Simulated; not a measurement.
**CH$_{5}$AlO$_{3}$: molecular dynamics (part 1 of 4)**

System: CH$_{5}$AlO$_{3}$.
Method: RKS r2SCAN/def2-SVP.

It belongs to a series of runs on one base structure; here: dynamics from the highest image of the converged band. Figures and captions count atoms from 1; the log counts them from 0 in places.

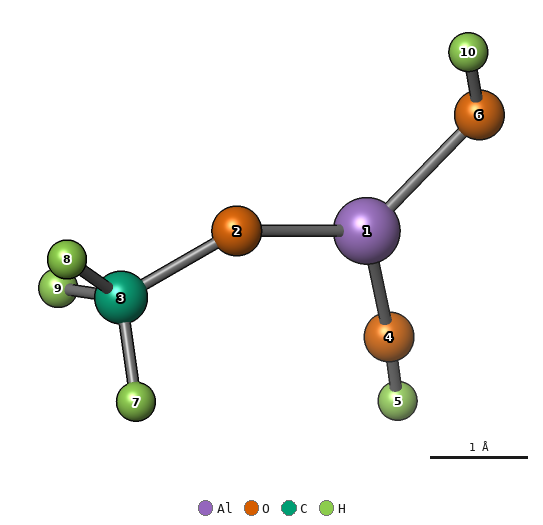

The input geometry (ball-and-stick view, seen at a tilt; atoms are numbered from 1 in the order of the input). Sticks mark near contacts.

## Results in brief

- outcome: finished
- mean temperature over the second half: 251 K
- trajectory: 143 steps, 71.5 fs
- ensemble: nve
- temperature in the input: 300.0 K
- time step: 0.5 fs
- potential energy (last step): −13848.2769 eV
- mean-field energy (last step): −13848.2769 eV
- largest force (length of the vector) (last step): 1.337 eV/Å
- hardware: 2 threads of Arm Neoverse V1, 24 GiB of memory available, shared host
- wall time: 8 min (CPU time 16 min)
- peak memory: 0.15 GiB

## Remarks

So short a trajectory is not equilibrated.

## Input file
```yaml
crystal:
  periodic: [false, false, false]
  atoms:
    - { symbol: Al, position_ang: [-0.908481, -0.468179, -0.425055] }
    - { symbol: O, position_ang: [0.135776, 0.123966, 0.770105] }
    - { symbol: C, position_ang: [1.387808, 0.730162, 0.857591] }
    - { symbol: O, position_ang: [-0.615099, -0.331972, -2.0496] }
    - { symbol: H, position_ang: [-0.404415, -0.21308, -2.965456] }
    - { symbol: O, position_ang: [-2.332211, -1.234636, 0.096923] }
    - { symbol: H, position_ang: [1.427198, 1.697815, 0.320086] }
    - { symbol: H, position_ang: [1.636687, 0.931129, 1.915137] }
    - { symbol: H, position_ang: [2.194652, 0.093024, 0.44564] }
    - { symbol: H, position_ang: [-2.521915, -1.328227, 1.034627] }
basis:
  gaussian: { orbitals: def2-SVP }
hamiltonian:
  xc: r2scan
md:
  timestep: 0.5
  n_steps: 143
  ensemble: nve
  temperature: 300.0
  initial_velocities: maxwell_boltzmann
  seed: 4815
```

Launched with:
```bash
dft run input.yaml --threads 2 --pin off --max-ram 3072MiB --backend cpu --events-out ev --progress --plain --runs-dir out
```

## The program's output
```
Engine: dft, aarch64-unknown-linux-gnu
Functional definition: r2SCAN
  parameter k0 = 0.174
  parameter k1 = 0.065
  parameter a1 = 4.9479
  exchange = r2scan_x(k0 = k0, k1 = k1, a1 = a1)
  correlation = r2scan_c
1070 factors; their error is unknown
mean field evaluation 1: about -13833.2500 eV, gradient 9.1e1 eV
mean field evaluation 2: about -13802.4252 eV, gradient 1.5e2 eV
mean field evaluation 4: about -13848.2506 eV, gradient 6.2e0 eV
mean field evaluation 8: about -13848.3437 eV, gradient 1.4e-1 eV
mean field evaluation 16: about -13848.3004 eV, gradient 2.6e-5 eV
mean field -13848.30036443 eV, -508.9156516778 hartree, gradient 2.6e-5 eV, S^2 0.000000; 0 other end points of the search recorded, 0 dependent functions left out
the calculation of the forces begins
reference -13848.30037683 eV, -508.9156521333 hartree; 24, 24 occupied and 75, 75 virtual orbitals, 1070 factors
md step     0: t =     0.00 fs  T =   300.0 K  F+E_penalty+E_count = -13848.30036443 eV  E_kin = 0.310224 eV  conserved = -13847.99014044 eV  (27 SCF iters)
these checks for a lower state are left out or cut short: starts, cluster_reference, orbital_swaps, neighbouring_geometries, increment
1070 factors; their error is unknown
mean field -13848.29419747 eV, -508.9154250460 hartree, gradient 2.4e-5 eV, S^2 0.000000; 0 other end points of the search recorded, 0 dependent functions left out
the calculation of the forces begins
reference -13848.29420985 eV, -508.9154255009 hartree; 24, 24 occupied and 75, 75 virtual orbitals, 1070 factors
md step     1: t =     0.50 fs  T =   294.2 K  F+E_penalty+E_count = -13848.29419747 eV  E_kin = 0.304185 eV  conserved = -13847.99001294 eV  (29 SCF iters)
[... from here on the SCF iterations and repeated set-up lines of each step are left out, up to the last step ...]
md step     2: t =     1.00 fs  T =   278.5 K  F+E_penalty+E_count = -13848.27763680 eV  E_kin = 0.287972 eV  conserved = -13847.98966476 eV  (29 SCF iters)
md step     3: t =     1.50 fs  T =   258.0 K  F+E_penalty+E_count = -13848.25604813 eV  E_kin = 0.266776 eV  conserved = -13847.98927172 eV  (29 SCF iters)
md step     4: t =     2.00 fs  T =   238.3 K  F+E_penalty+E_count = -13848.23545408 eV  E_kin = 0.246405 eV  conserved = -13847.98904861 eV  (30 SCF iters)
md step     5: t =     2.50 fs  T =   222.6 K  F+E_penalty+E_count = -13848.21931400 eV  E_kin = 0.230218 eV  conserved = -13847.98909580 eV  (31 SCF iters)
md step     6: t =     3.00 fs  T =   210.5 K  F+E_penalty+E_count = -13848.20701796 eV  E_kin = 0.217690 eV  conserved = -13847.98932774 eV  (30 SCF iters)
md step     7: t =     3.50 fs  T =   198.8 K  F+E_penalty+E_count = -13848.19512620 eV  E_kin = 0.205572 eV  conserved = -13847.98955402 eV  (30 SCF iters)
md step     8: t =     4.00 fs  T =   184.3 K  F+E_penalty+E_count = -13848.18020635 eV  E_kin = 0.190583 eV  conserved = -13847.98962383 eV  (31 SCF iters)
md step     9: t =     4.50 fs  T =   166.0 K  F+E_penalty+E_count = -13848.16115899 eV  E_kin = 0.171656 eV  conserved = -13847.98950339 eV  (31 SCF iters)
md step    10: t =     5.00 fs  T =   145.6 K  F+E_penalty+E_count = -13848.13980280 eV  E_kin = 0.150542 eV  conserved = -13847.98926077 eV  (31 SCF iters)
md step    11: t =     5.50 fs  T =   126.6 K  F+E_penalty+E_count = -13848.11988351 eV  E_kin = 0.130879 eV  conserved = -13847.98900440 eV  (31 SCF iters)
md step    12: t =     6.00 fs  T =   112.7 K  F+E_penalty+E_count = -13848.10539917 eV  E_kin = 0.116569 eV  conserved = -13847.98883038 eV  (30 SCF iters)
md step    13: t =     6.50 fs  T =   106.6 K  F+E_penalty+E_count = -13848.09907581 eV  E_kin = 0.110282 eV  conserved = -13847.98879388 eV  (31 SCF iters)
md step    14: t =     7.00 fs  T =   108.9 K  F+E_penalty+E_count = -13848.10148060 eV  E_kin = 0.112582 eV  conserved = -13847.98889894 eV  (31 SCF iters)
md step    15: t =     7.50 fs  T =   117.8 K  F+E_penalty+E_count = -13848.11095797 eV  E_kin = 0.121858 eV  conserved = -13847.98910013 eV  (31 SCF iters)
md step    16: t =     8.00 fs  T =   130.6 K  F+E_penalty+E_count = -13848.12436925 eV  E_kin = 0.135056 eV  conserved = -13847.98931314 eV  (31 SCF iters)
md step    17: t =     8.50 fs  T =   144.1 K  F+E_penalty+E_count = -13848.13842916 eV  E_kin = 0.148985 eV  conserved = -13847.98944423 eV  (28 SCF iters)
md step    18: t =     9.00 fs  T =   156.4 K  F+E_penalty+E_count = -13848.15116229 eV  E_kin = 0.161727 eV  conserved = -13847.98943495 eV  (30 SCF iters)
md step    19: t =     9.50 fs  T =   167.7 K  F+E_penalty+E_count = -13848.16275732 eV  E_kin = 0.173447 eV  conserved = -13847.98931028 eV  (31 SCF iters)
md step    20: t =    10.00 fs  T =   179.8 K  F+E_penalty+E_count = -13848.17512234 eV  E_kin = 0.185936 eV  conserved = -13847.98918636 eV  (30 SCF iters)
md step    21: t =    10.50 fs  T =   194.3 K  F+E_penalty+E_count = -13848.19009924 eV  E_kin = 0.200899 eV  conserved = -13847.98920034 eV  (31 SCF iters)
md step    22: t =    11.00 fs  T =   210.8 K  F+E_penalty+E_count = -13848.20741336 eV  E_kin = 0.218015 eV  conserved = -13847.98939872 eV  (31 SCF iters)
md step    23: t =    11.50 fs  T =   226.6 K  F+E_penalty+E_count = -13848.22400319 eV  E_kin = 0.234319 eV  conserved = -13847.98968415 eV  (31 SCF iters)
md step    24: t =    12.00 fs  T =   237.5 K  F+E_penalty+E_count = -13848.23547735 eV  E_kin = 0.245592 eV  conserved = -13847.98988579 eV  (28 SCF iters)
md step    25: t =    12.50 fs  T =   240.6 K  F+E_penalty+E_count = -13848.23867243 eV  E_kin = 0.248785 eV  conserved = -13847.98988764 eV  (29 SCF iters)
md step    26: t =    13.00 fs  T =   235.7 K  F+E_penalty+E_count = -13848.23343534 eV  E_kin = 0.243737 eV  conserved = -13847.98969839 eV  (29 SCF iters)
md step    27: t =    13.50 fs  T =   225.5 K  F+E_penalty+E_count = -13848.22255886 eV  E_kin = 0.233136 eV  conserved = -13847.98942335 eV  (29 SCF iters)
md step    28: t =    14.00 fs  T =   213.7 K  F+E_penalty+E_count = -13848.21021584 eV  E_kin = 0.221026 eV  conserved = -13847.98919012 eV  (29 SCF iters)
md step    29: t =    14.50 fs  T =   204.0 K  F+E_penalty+E_count = -13848.19999421 eV  E_kin = 0.210908 eV  conserved = -13847.98908630 eV  (29 SCF iters)
md step    30: t =    15.00 fs  T =   197.6 K  F+E_penalty+E_count = -13848.19350916 eV  E_kin = 0.204377 eV  conserved = -13847.98913227 eV  (30 SCF iters)
md step    31: t =    15.50 fs  T =   194.1 K  F+E_penalty+E_count = -13848.19003389 eV  E_kin = 0.200744 eV  conserved = -13847.98929038 eV  (31 SCF iters)
md step    32: t =    16.00 fs  T =   191.1 K  F+E_penalty+E_count = -13848.18707497 eV  E_kin = 0.197590 eV  conserved = -13847.98948522 eV  (30 SCF iters)
md step    33: t =    16.50 fs  T =   185.6 K  F+E_penalty+E_count = -13848.18156527 eV  E_kin = 0.191936 eV  conserved = -13847.98962888 eV  (30 SCF iters)
md step    34: t =    17.00 fs  T =   175.6 K  F+E_penalty+E_count = -13848.17126816 eV  E_kin = 0.181623 eV  conserved = -13847.98964508 eV  (30 SCF iters)
md step    35: t =    17.50 fs  T =   161.0 K  F+E_penalty+E_count = -13848.15598028 eV  E_kin = 0.166483 eV  conserved = -13847.98949679 eV  (30 SCF iters)
md step    36: t =    18.00 fs  T =   144.0 K  F+E_penalty+E_count = -13848.13807521 eV  E_kin = 0.148858 eV  conserved = -13847.98921700 eV  (28 SCF iters)
md step    37: t =    18.50 fs  T =   128.6 K  F+E_penalty+E_count = -13848.12193163 eV  E_kin = 0.133011 eV  conserved = -13847.98892040 eV  (31 SCF iters)
md step    38: t =    19.00 fs  T =   119.3 K  F+E_penalty+E_count = -13848.11213021 eV  E_kin = 0.123370 eV  conserved = -13847.98875976 eV  (31 SCF iters)
md step    39: t =    19.50 fs  T =   118.3 K  F+E_penalty+E_count = -13848.11113517 eV  E_kin = 0.122307 eV  conserved = -13847.98882807 eV  (31 SCF iters)
md step    40: t =    20.00 fs  T =   124.6 K  F+E_penalty+E_count = -13848.11792467 eV  E_kin = 0.128843 eV  conserved = -13847.98908124 eV  (31 SCF iters)
md step    41: t =    20.50 fs  T =   134.7 K  F+E_penalty+E_count = -13848.12866081 eV  E_kin = 0.139293 eV  conserved = -13847.98936818 eV  (30 SCF iters)
md step    42: t =    21.00 fs  T =   144.5 K  F+E_penalty+E_count = -13848.13895164 eV  E_kin = 0.149409 eV  conserved = -13847.98954279 eV  (30 SCF iters)
md step    43: t =    21.50 fs  T =   151.4 K  F+E_penalty+E_count = -13848.14607831 eV  E_kin = 0.156528 eV  conserved = -13847.98955006 eV  (31 SCF iters)
md step    44: t =    22.00 fs  T =   155.2 K  F+E_penalty+E_count = -13848.14988990 eV  E_kin = 0.160462 eV  conserved = -13847.98942800 eV  (31 SCF iters)
md step    45: t =    22.50 fs  T =   157.6 K  F+E_penalty+E_count = -13848.15227115 eV  E_kin = 0.163014 eV  conserved = -13847.98925762 eV  (31 SCF iters)
md step    46: t =    23.00 fs  T =   161.3 K  F+E_penalty+E_count = -13848.15589614 eV  E_kin = 0.166780 eV  conserved = -13847.98911573 eV  (31 SCF iters)
md step    47: t =    23.50 fs  T =   168.2 K  F+E_penalty+E_count = -13848.16299859 eV  E_kin = 0.173945 eV  conserved = -13847.98905345 eV  (30 SCF iters)
md step    48: t =    24.00 fs  T =   179.3 K  F+E_penalty+E_count = -13848.17453458 eV  E_kin = 0.185442 eV  conserved = -13847.98909252 eV  (31 SCF iters)
md step    49: t =    24.50 fs  T =   194.0 K  F+E_penalty+E_count = -13848.18983514 eV  E_kin = 0.200611 eV  conserved = -13847.98922442 eV  (31 SCF iters)
md step    50: t =    25.00 fs  T =   210.2 K  F+E_penalty+E_count = -13848.20677168 eV  E_kin = 0.217364 eV  conserved = -13847.98940744 eV  (30 SCF iters)
md step    51: t =    25.50 fs  T =   225.2 K  F+E_penalty+E_count = -13848.22245887 eV  E_kin = 0.232890 eV  conserved = -13847.98956886 eV  (31 SCF iters)
md step    52: t =    26.00 fs  T =   236.7 K  F+E_penalty+E_count = -13848.23441107 eV  E_kin = 0.244781 eV  conserved = -13847.98962964 eV  (31 SCF iters)
md step    53: t =    26.50 fs  T =   243.9 K  F+E_penalty+E_count = -13848.24173602 eV  E_kin = 0.252180 eV  conserved = -13847.98955599 eV  (30 SCF iters)
md step    54: t =    27.00 fs  T =   247.7 K  F+E_penalty+E_count = -13848.24558630 eV  E_kin = 0.256180 eV  conserved = -13847.98940611 eV  (29 SCF iters)
md step    55: t =    27.50 fs  T =   250.4 K  F+E_penalty+E_count = -13848.24823091 eV  E_kin = 0.258921 eV  conserved = -13847.98931009 eV  (28 SCF iters)
md step    56: t =    28.00 fs  T =   253.1 K  F+E_penalty+E_count = -13848.25112242 eV  E_kin = 0.261759 eV  conserved = -13847.98936303 eV  (29 SCF iters)
md step    57: t =    28.50 fs  T =   255.3 K  F+E_penalty+E_count = -13848.25351023 eV  E_kin = 0.263978 eV  conserved = -13847.98953253 eV  (29 SCF iters)
md step    58: t =    29.00 fs  T =   254.6 K  F+E_penalty+E_count = -13848.25293062 eV  E_kin = 0.263248 eV  conserved = -13847.98968226 eV  (29 SCF iters)
md step    59: t =    29.50 fs  T =   249.0 K  F+E_penalty+E_count = -13848.24720096 eV  E_kin = 0.257507 eV  conserved = -13847.98969415 eV  (29 SCF iters)
md step    60: t =    30.00 fs  T =   238.5 K  F+E_penalty+E_count = -13848.23618793 eV  E_kin = 0.246634 eV  conserved = -13847.98955409 eV  (29 SCF iters)
md step    61: t =    30.50 fs  T =   225.1 K  F+E_penalty+E_count = -13848.22206699 eV  E_kin = 0.232728 eV  conserved = -13847.98933904 eV  (30 SCF iters)
md step    62: t =    31.00 fs  T =   211.8 K  F+E_penalty+E_count = -13848.20818060 eV  E_kin = 0.219027 eV  conserved = -13847.98915323 eV  (30 SCF iters)
md step    63: t =    31.50 fs  T =   201.5 K  F+E_penalty+E_count = -13848.19743552 eV  E_kin = 0.208364 eV  conserved = -13847.98907164 eV  (29 SCF iters)
md step    64: t =    32.00 fs  T =   195.3 K  F+E_penalty+E_count = -13848.19110993 eV  E_kin = 0.201992 eV  conserved = -13847.98911795 eV  (29 SCF iters)
md step    65: t =    32.50 fs  T =   192.6 K  F+E_penalty+E_count = -13848.18845886 eV  E_kin = 0.199192 eV  conserved = -13847.98926677 eV  (30 SCF iters)
md step    66: t =    33.00 fs  T =   191.1 K  F+E_penalty+E_count = -13848.18711744 eV  E_kin = 0.197662 eV  conserved = -13847.98945515 eV  (30 SCF iters)
md step    67: t =    33.50 fs  T =   188.1 K  F+E_penalty+E_count = -13848.18412584 eV  E_kin = 0.194529 eV  conserved = -13847.98959678 eV  (29 SCF iters)
md step    68: t =    34.00 fs  T =   181.5 K  F+E_penalty+E_count = -13848.17732524 eV  E_kin = 0.187722 eV  conserved = -13847.98960314 eV  (29 SCF iters)
md step    69: t =    34.50 fs  T =   171.5 K  F+E_penalty+E_count = -13848.16673428 eV  E_kin = 0.177308 eV  conserved = -13847.98942648 eV  (29 SCF iters)
md step    70: t =    35.00 fs  T =   160.6 K  F+E_penalty+E_count = -13848.15522770 eV  E_kin = 0.166115 eV  conserved = -13847.98911312 eV  (28 SCF iters)
md step    71: t =    35.50 fs  T =   153.7 K  F+E_penalty+E_count = -13848.14773246 eV  E_kin = 0.158913 eV  conserved = -13847.98881964 eV  (28 SCF iters)
md step    72: t =    36.00 fs  T =   154.8 K  F+E_penalty+E_count = -13848.14879864 eV  E_kin = 0.160068 eV  conserved = -13847.98873111 eV  (28 SCF iters)
md step    73: t =    36.50 fs  T =   165.3 K  F+E_penalty+E_count = -13848.15982574 eV  E_kin = 0.170909 eV  conserved = -13847.98891625 eV  (29 SCF iters)
md step    74: t =    37.00 fs  T =   182.6 K  F+E_penalty+E_count = -13848.17804623 eV  E_kin = 0.188783 eV  conserved = -13847.98926286 eV  (29 SCF iters)
md step    75: t =    37.50 fs  T =   201.7 K  F+E_penalty+E_count = -13848.19818184 eV  E_kin = 0.208611 eV  conserved = -13847.98957077 eV  (28 SCF iters)
md step    76: t =    38.00 fs  T =   218.3 K  F+E_penalty+E_count = -13848.21544061 eV  E_kin = 0.225739 eV  conserved = -13847.98970173 eV  (29 SCF iters)
md step    77: t =    38.50 fs  T =   230.2 K  F+E_penalty+E_count = -13848.22766293 eV  E_kin = 0.238016 eV  conserved = -13847.98964691 eV  (30 SCF iters)
md step    78: t =    39.00 fs  T =   238.0 K  F+E_penalty+E_count = -13848.23555394 eV  E_kin = 0.246065 eV  conserved = -13847.98948899 eV  (30 SCF iters)
md step    79: t =    39.50 fs  T =   243.8 K  F+E_penalty+E_count = -13848.24146764 eV  E_kin = 0.252135 eV  conserved = -13847.98933227 eV  (30 SCF iters)
md step    80: t =    40.00 fs  T =   250.0 K  F+E_penalty+E_count = -13848.24778856 eV  E_kin = 0.258535 eV  conserved = -13847.98925351 eV  (31 SCF iters)
md step    81: t =    40.50 fs  T =   257.6 K  F+E_penalty+E_count = -13848.25570066 eV  E_kin = 0.266416 eV  conserved = -13847.98928429 eV  (30 SCF iters)
md step    82: t =    41.00 fs  T =   266.2 K  F+E_penalty+E_count = -13848.26466930 eV  E_kin = 0.275259 eV  conserved = -13847.98941062 eV  (30 SCF iters)
md step    83: t =    41.50 fs  T =   273.8 K  F+E_penalty+E_count = -13848.27266781 eV  E_kin = 0.283088 eV  conserved = -13847.98957972 eV  (31 SCF iters)
md step    84: t =    42.00 fs  T =   277.9 K  F+E_penalty+E_count = -13848.27704562 eV  E_kin = 0.287335 eV  conserved = -13847.98971069 eV  (31 SCF iters)
md step    85: t =    42.50 fs  T =   276.7 K  F+E_penalty+E_count = -13848.27581552 eV  E_kin = 0.286092 eV  conserved = -13847.98972350 eV  (30 SCF iters)
md step    86: t =    43.00 fs  T =   270.1 K  F+E_penalty+E_count = -13848.26886875 eV  E_kin = 0.279278 eV  conserved = -13847.98959037 eV  (30 SCF iters)
md step    87: t =    43.50 fs  T =   260.1 K  F+E_penalty+E_count = -13848.25833061 eV  E_kin = 0.268948 eV  conserved = -13847.98938227 eV  (30 SCF iters)
md step    88: t =    44.00 fs  T =   249.7 K  F+E_penalty+E_count = -13848.24741984 eV  E_kin = 0.258174 eV  conserved = -13847.98924579 eV  (31 SCF iters)
md step    89: t =    44.50 fs  T =   240.7 K  F+E_penalty+E_count = -13848.23822368 eV  E_kin = 0.248931 eV  conserved = -13847.98929228 eV  (30 SCF iters)
```
